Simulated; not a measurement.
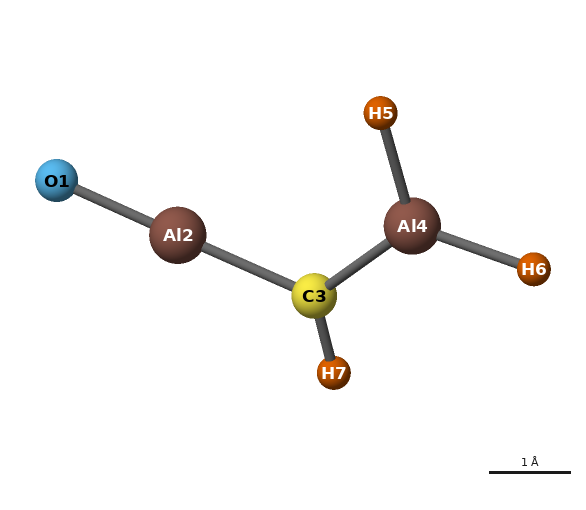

State: charge −1, singlet. The geometry was computed by an optimisation with PBE-D4/def2-SVPD. No frequency run is at hand to confirm it as a minimum.

Give these bond angles: O1–Al2–C3, Al2–C3–Al4, Al2–C3–H7, Al4–C3–H7, C3–Al4–H5, C3–Al4–H6, H5–Al4–H6.

```csv
angle,degrees
O1–Al2–C3,179.5
Al2–C3–Al4,119.4
Al2–C3–H7,118.1
Al4–C3–H7,122.5
C3–Al4–H5,121.0
C3–Al4–H6,124.9
H5–Al4–H6,114.1
```

Cost: a run of the calculation behind this (7 atoms in its input) needed 33 s on 2 threads of Arm Neoverse V2. The host was shared with other jobs. The program was a development build.
